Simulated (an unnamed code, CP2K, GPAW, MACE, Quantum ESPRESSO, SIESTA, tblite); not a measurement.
## tblite runs on generalised stacking fault on (110) of a LiCl-LiBr solid solution (56 atoms)

Wanted: tblite inputs and outputs for generalised stacking fault on (110) of a LiCl-LiBr solid solution (56 atoms), checked against a plane-wave reference.

Calculated with tblite 0.8.0; the method is named at each step.

## Step 1: Starting point

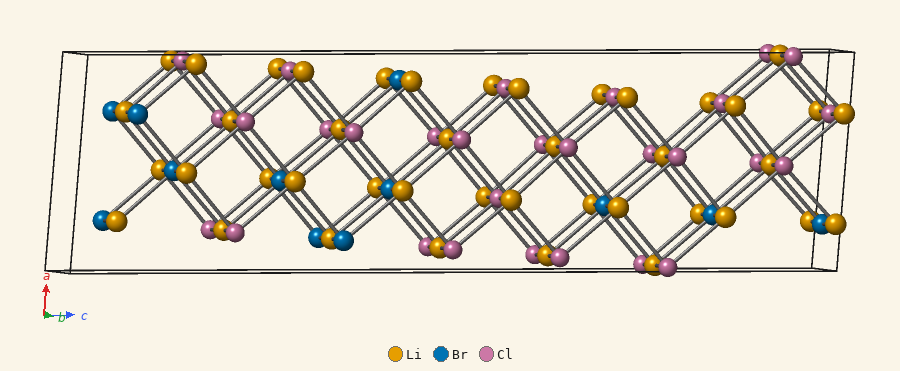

Start, viewed from the side, with the c axis across the page; lithium orange, bromine blue, chlorine pink. Some periodic images of atoms are drawn too.

The cell holds 56 atoms: 28 Li, 10 Br and 18 Cl. Its edges and angles: a = 7.448 Å, b = 5.266 Å, c = 26.357 Å, α = 90.0°, β = 85.3°, γ = 90.0°. Rock-salt LiCl lattice (a = 5.2663 Å, the value set for the mixture), cell with z along [110], 2 x 1 x 7 periods; the third cell vector is tilted by 0.583 of 1/2[1-10] and lengthened by 0.2 Å, so the cell holds one fault; displaced by a Gaussian of 0.01 Å; 10 of 28 Cl sites given to Br at random (lattice constant by Vegard's rule between LiCl and LiBr). Then every atom was moved at random, 0.02 Å r.m.s. a Cartesian component. The structure's axis is c.

The yardstick, on the same geometry:

- method: Kohn-Sham DFT, PBE, PAW, plane waves (unnamed code); cutoff 420 eV, Γ point, fermi-dirac smearing of 0.05 eV; PAW set soft_2
- r.m.s. force component: 0.5131 eV/Å
- longest force: 3.113 eV/Å
- pressure: 0.7208 GPa
- gap (highest filled to lowest empty level): 5.255 eV
- SCF cycles: 7
- time: 6.9 s on 4 threads of Arm Neoverse V1, shared host
- CPU time: 24 s

## Step 2: GFN1-xTB

Method: GFN1-xTB tight binding, diagonalisation.

File run.py:

```python
import numpy as np
from ase.io import read
from tblite.ase import TBLite

atoms = read("structure.xyz")
atoms.calc = TBLite(method="GFN1-xTB", electronic_temperature=580, accuracy=1.0, max_iterations=250, mixer_damping=0.1, verbosity=1)
energy = atoms.get_potential_energy()
forces = atoms.get_forces()
print(f"energy {energy:.6f} eV")
print("forces (eV/A)")
for i, (a, f) in enumerate(zip(atoms, forces)):
    print(f"{i:4d} {a.symbol:2s} {f[0]:10.5f} {f[1]:10.5f} {f[2]:10.5f}")
stress = -atoms.get_stress(voigt=False) * 160.21766
print("stress (GPa, compression positive)")
for row in stress:
    print(" ".join(f"{x:10.4f}" for x in row))
print("charges (e)")
print(np.array2string(atoms.get_charges(), precision=4, suppress_small=True, max_line_width=110, threshold=100000))
```

File structure.xyz:

```xyz
56
Lattice="7.44767 0.00000 0.00000 0.00000 5.26630 0.00000 2.17226 0.00000 26.26686" Properties=species:S:1:pos:R:3 pbc="T T T"
Li 7.51284 0.02196 26.08142
Br 5.57069 0.00463 1.87572
Li 7.42713 5.25714 3.74119
Cl 5.61168 0.00627 5.58460
Li 7.46481 0.00016 7.43615
Cl 5.54113 5.25040 9.33340
Li 7.43204 0.01169 11.16263
Cl 5.59371 0.00463 13.04281
Li 7.48261 0.00053 14.86310
Cl 5.61696 0.01501 16.72175
Li 7.47312 0.00342 18.60639
Cl 5.59967 5.26630 20.48421
Li 7.48315 0.03486 22.32631
Cl 5.58641 5.24381 24.16840
Li 3.75450 0.02512 26.09823
Br 1.84967 0.04750 1.84131
Li 3.71696 5.25735 3.71098
Cl 1.83162 5.26114 5.54677
Li 3.72638 0.02422 7.44876
Br 1.85869 5.24955 9.28639
Li 3.70747 5.24697 11.17445
Cl 1.84953 0.01843 13.04990
Li 3.68888 0.00116 14.91406
Cl 1.87256 5.25603 16.74512
Li 3.72765 5.24666 18.60954
Cl 1.83807 0.01443 20.46530
Li 3.69196 0.02602 22.30529
Cl 9.31024 5.25972 24.18180
Li 1.87453 2.69024 1.87624
Cl 7.48118 2.61330 3.70310
Li 1.87356 2.63257 5.58565
Cl 7.43176 2.62941 7.41566
Li 1.87121 2.55932 9.31081
Br 7.41929 2.61940 11.18495
Li 1.86246 2.62467 13.04045
Cl 7.43192 2.61256 14.85627
Li 1.89571 2.62952 16.75931
Cl 7.43208 2.63884 18.61086
Li 1.85774 2.62146 20.45453
Cl 7.51136 2.63341 22.33602
Li 9.29678 2.61372 24.15868
Cl 7.44835 2.68092 26.04280
Li 5.60560 2.63973 1.88176
Br 3.74206 2.64563 3.70914
Li 5.57912 2.61546 5.57803
Br 3.69678 2.62831 7.41330
Li 5.59927 2.61667 9.32946
Br 3.70705 2.66059 11.18206
Li 5.56347 2.61193 13.05174
Cl 3.69761 2.63594 14.91511
Li 5.60661 2.63362 16.72805
Br 3.73291 2.60908 18.58853
Li 5.56624 2.61351 20.48973
Br 3.71467 2.63004 22.30792
Li 5.57185 2.59971 24.16971
Br 3.70065 2.65406 26.07117
```

Launch:

```console
> OMP_NUM_THREADS=1 python run.py > output.txt
```

The log of the run:

```text
------------------------------------------------------------
  cycle        total energy    energy error   density error
------------------------------------------------------------
      1     -128.8078531453  -1.2866829E+02   5.5536176E-01
      2     -128.9514166116  -1.4356347E-01   4.9787010E-01
      3     -127.7029250308   1.2484916E+00   1.9611345E-01
      4     -114.6184217009   1.3084503E+01   4.8818929E-01
      5     -129.0944049536  -1.4475983E+01   5.9462587E-02
      6     -129.0342409392   6.0164014E-02   4.9762236E-02
      7     -129.0810862508  -4.6845312E-02   3.4323948E-02
      8     -129.0829692247  -1.8829739E-03   2.8514146E-02
      9     -129.0921513072  -9.1820826E-03   2.3692628E-02
     10     -129.1034480809  -1.1296774E-02   1.7107422E-02
     11     -129.1089185618  -5.4704809E-03   1.3740935E-02
     12     -129.1092532088  -3.3464704E-04   1.3118463E-02
     13     -129.1132580474  -4.0048386E-03   1.0455893E-02
     14     -129.1143059966  -1.0479492E-03   9.4877608E-03
     15     -129.1180687995  -3.7628029E-03   5.5049696E-03
     16     -129.1189496874  -8.8088789E-04   3.9529787E-03
     17     -129.1198401203  -8.9043294E-04   8.1630317E-04
     18     -129.1198846339  -4.4513582E-05   2.1847252E-04
     19     -129.1198864211  -1.7872108E-06   2.2875343E-04
     20     -129.1198881240  -1.7029277E-06   1.2995822E-04
     21     -129.1198892272  -1.1031329E-06   1.9931216E-05
     22     -129.1198890967   1.3051039E-07   4.7714122E-05
     23     -129.1198891488  -5.2183651E-08   3.7956546E-05
     24     -129.1198892430  -9.4157997E-08   7.5050355E-06
------------------------------------------------------------
energy -3513.531150 eV
forces (eV/A)
   0 Li   -0.40279    0.02314   -3.85893
   1 Br    0.57597    0.02665    3.57837
   2 Li    0.06447    0.00684    0.08068
   3 Cl    0.04137   -0.02686    0.11070
   4 Li   -0.15970   -0.01426   -0.14117
   5 Cl    0.17110    0.03454   -0.09992
   6 Li   -0.12015   -0.05651    0.13716
   7 Cl   -0.07249   -0.02749    0.09380
   8 Li   -0.07723   -0.00986    0.05068
   9 Cl    0.01659   -0.04882   -0.02443
  10 Li   -0.06055    0.00153    0.00005
  11 Cl    0.06473   -0.01517   -0.04364
  12 Li   -0.01653   -0.04867    0.02477
  13 Cl    0.14586    0.07104    0.07994
  14 Li   -0.61029   -0.06909   -4.89771
  15 Br    0.59551   -0.04334    5.14111
  16 Li   -0.01988    0.04789    0.12215
  17 Cl   -0.02276    0.00607    0.07346
  18 Li    0.10299   -0.07226   -0.14296
  19 Br   -0.16546   -0.06672   -0.04688
  20 Li    0.11385    0.08424    0.15562
  21 Cl    0.03992   -0.04888    0.13405
  22 Li    0.05195    0.00205    0.01208
  23 Cl   -0.04633    0.00246   -0.04390
[...]
48 Li    0.02232    0.02034    0.19898
  49 Cl    0.01630    0.00253   -0.05958
  50 Li    0.13533    0.00559   -0.09265
  51 Br   -0.00953    0.05102   -0.06339
  52 Li    0.31068    0.02203   -0.03246
  53 Br    0.06788    0.04881    0.04061
  54 Li    0.24573    0.03794    0.07513
  55 Br   -0.51490   -0.02111   -3.59667
stress (GPa, compression positive)
   -0.2916     0.0020     0.4640
    0.0020    -0.8339     0.0162
    0.4640     0.0162     0.6096
charges (e)
[ 0.3217 -0.1605  0.3367 -0.4183  0.3743 -0.452   0.2922 -0.4212  0.4088 -0.4112  0.4038 -0.4211  0.4069
 -0.4162  0.2477 -0.1705  0.2566 -0.4281  0.2972 -0.1613  0.2919 -0.4232  0.4085 -0.4053  0.3273 -0.4161
  0.3301 -0.4102  0.2141 -0.4318  0.3421 -0.4331  0.2189 -0.1615  0.3345 -0.4004  0.3668 -0.4208  0.3352
 -0.4143  0.3358 -0.4372  0.2756 -0.1535  0.34   -0.154   0.2995 -0.1666  0.3371 -0.4071  0.3704 -0.1469
  0.335  -0.1476  0.3372 -0.1561]
```

Hardware: 1 thread of Arm Neoverse V1, shared host.

Banners, paths, timers and routine set-up lines are dropped from the logs unmarked, and long logs keep their key lines alone; longer cuts are marked.

Against the reference:

```yaml
r_m_s_force_component: 0.7916 eV/Å
r_m_s_difference_of_force_components: 294.6 meV/Å
longest_difference_of_force_vectors: 2128 meV/Å
force_difference_over_r_m_s_force: 57.41 %
slope_of_forces_against_the_reference_s: 1.525
correlation_of_force_components: 0.9887
pressure: -0.172 GPa
pressure_difference: -0.8928 GPa
```

Length of the force difference by element (eV/Å):

```tsv
element	atoms	mean	most
Br	10	0.56	2.1
Cl	18	0.10	0.21
Li	28	0.18	1.8
```

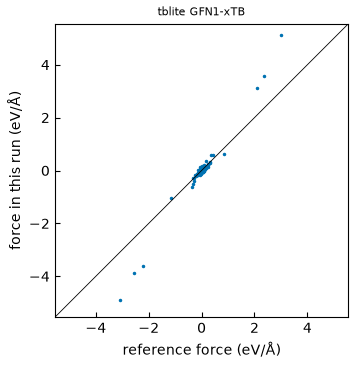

Force components against those of the reference; the line marks equality.

Local excerpt of 9 atoms (numbers count through the whole input) about Li1, which has 5 bonded neighbours where the commonest count for Li is 6; x, y, z are measured from there.

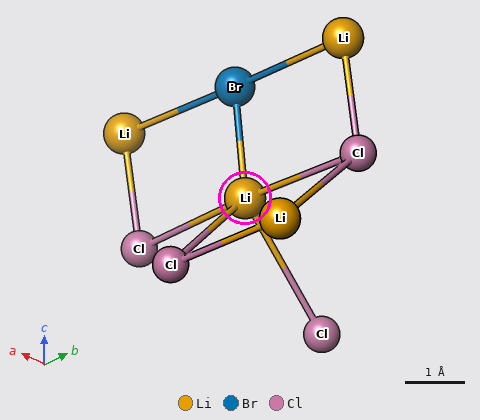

The atoms of the table, within 3.7 Å (arrows a, b, c point along x, y, z); some may hide others; the central atom is ringed.

```tsv
atom	x	y	z	distance (Å)	bonds	Mulliken charge (e)	Fx	Fy	Fz (eV/Å)
Li1	0.00	0.00	0.00	0.00	5	0.32	-0.40	0.02	-3.86
Br2	0.23	-0.02	2.06	2.07	5	-0.16	0.58	0.03	3.58
Cl42	-0.06	-2.61	-0.04	2.61	5	-0.44	-0.08	-0.13	-1.05
Cl28	1.80	-0.03	-1.90	2.62	6	-0.41	-0.13	0.04	0.05
Cl42	-0.06	2.66	-0.04	2.66	5	-0.44	-0.08	-0.13	-1.05
Cl14	-1.93	-0.04	-1.91	2.72	6	-0.42	0.15	0.07	0.08
Li43	0.27	2.62	2.07	3.35	5	0.28	0.13	-0.02	0.63
Li43	0.27	-2.65	2.07	3.37	5	0.28	0.13	-0.02	0.63
Li41	1.78	2.59	-1.92	3.69	6	0.34	-0.19	0.03	0.10
```

Atoms are counted from 1 here, from 0 in the log.

Forces lie 57 % from the reference's.

The difference per atom is largest on Br (0.56 eV/Å on average, against 0.18 on Li).

## Step 3: Summary of results

```json
{
 "force difference from the reference": "tblite GFN1-xTB, 57 %"
}
```

Tight binding differs by 57 % (tblite GFN1-xTB); it is another model, with fitted parameters of its own, and the xTB methods hold dispersion. Periodic xTB results under one method name differ between programs and library versions. The cell is under 6 Å thick along one periodic direction, so every atom has periodic images of itself close by, which move with it and show among its neighbours and in g(r). The reference's stress is far from hydrostatic: its diagonal is 3.2, -2.8, 1.7 GPa, compression counted positive. The host structure and its lattice constant were typed by rule, without a check against the phase diagram. The electronic-structure runs sample only Γ, in a cell whose shortest periodic width is 5 Å.

[Also dropped from logs without a mark: logging warnings of Python, and SIESTA's first energy breakdown and zero terms.]

[Logs are printed without paths, hosts, clocks, repeated set-up lines and the standing remarks that a program may print on its own settings, such as how far it seeks lower states.]

[Hosts, paths, dates, database ids (printed as entryN), source tags and the programs' standing remarks are cut or masked in the printed files.]

[This study's Quantum ESPRESSO runs used version 7.5.]
